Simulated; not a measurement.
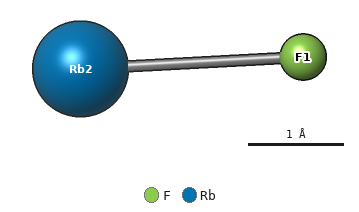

Figure 1. The structure as given in the input (ball-and-stick view, seen at a tilt; atoms are numbered from 1 in the order of the input). Sticks mark near contacts. Bond lengths as drawn: F–Rb 2.36 Å.

**Frequency calculation, with input and output: RbF**

The run: frequency calculation of RbF. Method and program: CCSD(T)/def2-TZVP, RHF, core potentials def2-TZVP.

The geometry was optimised with CCSD(T)/def2-TZVP. Figures and captions count atoms from 1; the log counts them from 0 in places.

## Input file
```yaml
basis:
  gaussian: {orbitals: def2-TZVP}
crystal:
  periodic: [false, false, false]
  atoms:
    - symbol: F
      position_ang: [-0.000000, 0.000000, -0.080716]
    - symbol: Rb
      position_ang: [0.000000, -0.000000, 2.278306]
correlation: {method: ccsd_t}
accuracy: high
scf: {omitted_lower_state_checks: [cluster_reference]}
phonons: {temperatures: {t_min: 298.15, t_max: 298.15, t_step: 1}}
```

Hardware: 1 thread of Arm Neoverse V2, 24 GiB of memory available, shared host.

Run as:
```bash
dft run molecule.yaml --threads 1 --pin off --max-ram 3480MiB --events-out events.jsonl --progress --plain --runs-dir runs
```

## The program's output
```
Functional definition: HF
  name "HF"
  exchange = exact_x
  correlation = 0
these checks for a lower state are left out or cut short: cluster_reference
984 factors; integrals over basis functions are off by at most 2.3e-9 eV
mean field evaluation 1: about -3352.8185 eV, gradient 4.1e1 eV
mean field evaluation 2: about -3352.8196 eV, gradient 4.1e1 eV
mean field evaluation 4: about -3355.6880 eV, gradient 1.1e0 eV
mean field evaluation 8: about -3355.6905 eV, gradient 5.3e-4 eV
mean field -3355.69051932 eV, -123.3193520163 hartree, gradient 3.4e-8 eV, S^2 0.000000; 0 other end points of the search recorded, 0 dependent functions left out
1 core orbitals not correlated: weight in the atoms' cores, before any rotation towards them, 1.000 or more for the frozen orbitals, at most 0.000 for the correlated occupied ones
reference -3355.69051932 eV, -123.3193520163 hartree; 8, 8 occupied and 55, 55 virtual orbitals, 984 factors
second order -9.25047041 eV of doubles, -0.00000000 eV of singles
cycle   1  -9.11437306 eV  change    1.4e-1 eV  update   7.6e-2
cycle   2  -9.28589596 eV  change   -1.7e-1 eV  update   2.9e-2
cycle   3  -9.33796804 eV  change   -5.2e-2 eV  update   1.5e-2
cycle   4  -9.33885784 eV  change   -8.9e-4 eV  update   5.6e-3
cycle   5  -9.33551882 eV  change    3.3e-3 eV  update   3.2e-3
cycle   6  -9.33549284 eV  change    2.6e-5 eV  update   1.4e-3
cycle   7  -9.33591392 eV  change   -4.2e-4 eV  update   5.5e-4
cycle   8  -9.33584911 eV  change    6.5e-5 eV  update   2.7e-4
cycle   9  -9.33571542 eV  change    1.3e-4 eV  update   1.1e-4
cycle  10  -9.33573312 eV  change   -1.8e-5 eV  update   5.6e-5
cycle  11  -9.33576860 eV  change   -3.5e-5 eV  update   2.5e-5
cycle  12  -9.33575454 eV  change    1.4e-5 eV  update   1.1e-5
cycle  13  -9.33575087 eV  change    3.7e-6 eV  update   4.1e-6
cycle  14  -9.33575277 eV  change   -1.9e-6 eV  update   1.9e-6
cycle  15  -9.33575119 eV  change    1.6e-6 eV  update   9.5e-7
cycle  16  -9.33575040 eV  change    7.9e-7 eV  update   3.3e-7
cycle  17  -9.33575034 eV  change    5.8e-8 eV  update   1.1e-7
cycle  18  -9.33575044 eV  change   -9.8e-8 eV  update   5.2e-8
cycle  19  -9.33575041 eV  change    2.7e-8 eV  update   3.9e-8
cycle  20  -9.33575043 eV  change   -2.0e-8 eV  update   1.7e-8
cycle  21  -9.33575001 eV  change    4.2e-7 eV  update   6.2e-8
cycle  22  -9.33575003 eV  change   -1.6e-8 eV  update   1.9e-8
cycle  23  -9.33575003 eV  change    2.6e-9 eV  update   7.3e-9
cycle  24  -9.33575002 eV  change    6.6e-9 eV  update   3.6e-9
cycle  25  -9.33575002 eV  change    1.5e-9 eV  update   1.5e-9
perturbative correction -0.22748258 eV, -0.0083598308 hartree
the calculation of the forces begins
these checks for a lower state are left out or cut short: starts, cluster_reference, orbital_swaps, neighbouring_geometries, increment
984 factors; integrals over basis functions are off by at most 2.3e-9 eV
mean field evaluation 16: about -3355.6897 eV, gradient 4.5e-2 eV
mean field -3355.69051941 eV, -123.3193520195 hartree, gradient 3.3e-10 eV, S^2 0.000000; 0 other end points of the search recorded, 0 dependent functions left out
[... from here on the field's lines of each further geometry are left out, up to the last ...]
1 core orbitals not correlated: weight in the atoms' cores, before any rotation towards them, 1.000 or more for the frozen orbitals, at most 0.000 for the correlated occupied ones
reference -3355.69065575 eV, -123.3193570299 hartree; 8, 8 occupied and 55, 55 virtual orbitals, 984 factors
second order -9.25034721 eV of doubles, -0.00000000 eV of singles
cycle   1  -9.11413049 eV  change    1.4e-1 eV  update   7.6e-2
cycle   2  -9.28568015 eV  change   -1.7e-1 eV  update   2.9e-2
cycle   3  -9.33778878 eV  change   -5.2e-2 eV  update   1.5e-2
cycle   4  -9.33869003 eV  change   -9.0e-4 eV  update   5.6e-3
cycle   5  -9.33534498 eV  change    3.3e-3 eV  update   3.2e-3
cycle   6  -9.33531697 eV  change    2.8e-5 eV  update   1.4e-3
cycle   7  -9.33573916 eV  change   -4.2e-4 eV  update   5.5e-4
cycle   8  -9.33567435 eV  change    6.5e-5 eV  update   2.7e-4
cycle   9  -9.33554043 eV  change    1.3e-4 eV  update   1.2e-4
cycle  10  -9.33555791 eV  change   -1.7e-5 eV  update   5.6e-5
cycle  11  -9.33559340 eV  change   -3.5e-5 eV  update   2.5e-5
cycle  12  -9.33557945 eV  change    1.4e-5 eV  update   1.1e-5
cycle  13  -9.33557590 eV  change    3.5e-6 eV  update   4.1e-6
cycle  14  -9.33557780 eV  change   -1.9e-6 eV  update   1.9e-6
cycle  15  -9.33557612 eV  change    1.7e-6 eV  update   9.6e-7
cycle  16  -9.33557551 eV  change    6.2e-7 eV  update   3.3e-7
cycle  17  -9.33557543 eV  change    7.2e-8 eV  update   1.1e-7
cycle  18  -9.33557548 eV  change   -4.4e-8 eV  update   5.4e-8
cycle  19  -9.33557548 eV  change   -1.4e-9 eV  update   3.6e-8
cycle  20  -9.33557548 eV  change   -1.6e-9 eV  update   1.7e-8
cycle  21  -9.33557507 eV  change    4.1e-7 eV  update   8.2e-8
cycle  22  -9.33557509 eV  change   -2.5e-8 eV  update   2.4e-8
cycle  23  -9.33557508 eV  change    8.9e-9 eV  update   9.1e-9
cycle  24  -9.33557508 eV  change    7.4e-9 eV  update   4.3e-9
cycle  25  -9.33557507 eV  change   7.5e-10 eV  update   1.6e-9
perturbative correction -0.22749712 eV, -0.0083603650 hartree
the calculation of the forces begins
these checks for a lower state are left out or cut short: starts, cluster_reference, orbital_swaps, neighbouring_geometries, increment
984 factors; integrals over basis functions are off by at most 2.3e-9 eV
mean field -3355.69033360 eV, -123.3193451913 hartree, gradient 7.2e-8 eV, S^2 0.000000; 0 other end points of the search recorded, 0 dependent functions left out
1 core orbitals not correlated: weight in the atoms' cores, before any rotation towards them, 1.000 or more for the frozen orbitals, at most 0.000 for the correlated occupied ones
reference -3355.69033360 eV, -123.3193451913 hartree; 8, 8 occupied and 55, 55 virtual orbitals, 984 factors
second order -9.25059478 eV of doubles, -0.00000000 eV of singles
cycle   1  -9.11461602 eV  change    1.4e-1 eV  update   7.6e-2
cycle   2  -9.28611210 eV  change   -1.7e-1 eV  update   2.9e-2
cycle   3  -9.33814764 eV  change   -5.2e-2 eV  update   1.5e-2
cycle   4  -9.33902733 eV  change   -8.8e-4 eV  update   5.6e-3
cycle   5  -9.33569348 eV  change    3.3e-3 eV  update   3.2e-3
cycle   6  -9.33566947 eV  change    2.4e-5 eV  update   1.4e-3
cycle   7  -9.33608968 eV  change   -4.2e-4 eV  update   5.5e-4
cycle   8  -9.33602482 eV  change    6.5e-5 eV  update   2.6e-4
cycle   9  -9.33589160 eV  change    1.3e-4 eV  update   1.1e-4
cycle  10  -9.33590957 eV  change   -1.8e-5 eV  update   5.6e-5
cycle  11  -9.33594466 eV  change   -3.5e-5 eV  update   2.5e-5
cycle  12  -9.33593064 eV  change    1.4e-5 eV  update   1.1e-5
cycle  13  -9.33592705 eV  change    3.6e-6 eV  update   4.1e-6
cycle  14  -9.33592910 eV  change   -2.0e-6 eV  update   1.9e-6
cycle  15  -9.33592743 eV  change    1.7e-6 eV  update   9.5e-7
cycle  16  -9.33592678 eV  change    6.5e-7 eV  update   3.3e-7
cycle  17  -9.33592669 eV  change    9.2e-8 eV  update   1.1e-7
cycle  18  -9.33592670 eV  change   -9.2e-9 eV  update   5.3e-8
cycle  19  -9.33592673 eV  change   -3.3e-8 eV  update   3.6e-8
cycle  20  -9.33592671 eV  change    1.7e-8 eV  update   1.7e-8
cycle  21  -9.33592594 eV  change    7.7e-7 eV  update   8.3e-8
cycle  22  -9.33592599 eV  change   -5.1e-8 eV  update   2.4e-8
cycle  23  -9.33592597 eV  change    2.4e-8 eV  update   9.1e-9
cycle  24  -9.33592596 eV  change    9.6e-9 eV  update   3.9e-9
cycle  25  -9.33592596 eV  change    1.0e-9 eV  update   1.6e-9
perturbative correction -0.22746817 eV, -0.0083593010 hartree
the calculation of the forces begins
Total energy: -3365.25375192 eV, -123.6707943323 hartree
Atom 0 at     0.000000     0.000000    -0.080716 Å, force     0.000000    -0.000000    -0.000010 eV/Å
Atom 1 at     0.000000     0.000000     2.278306 Å, force    -0.000000     0.000000     0.000010 eV/Å
Dipole moment:     0.000000    -0.000000     1.934755 e Å
Vibrations: 367.22 cm⁻¹, zero-point energy 0.022765 eV
Checks for a lower state left out: cluster_reference
```

## Results in brief

```tsv
quantity	value
outcome	converged
total energy	−123.670794 hartree
SCF energy	−123.319352 hartree
MP2 energy	−123.659301 hartree
CCSD energy	−123.662435 hartree
correlation energy	−0.351442 hartree
(T) correction	−0.008360 hartree
basis functions	64
largest force	0.000 eV/Å
T1 diagnostic	0.013
SCF solution under orbital rotations	stable
zero-point energy	0.000837 hartree
wavenumbers, lowest and highest	367 cm⁻¹
wall time	2.4 min
peak memory	0.32 GiB
```
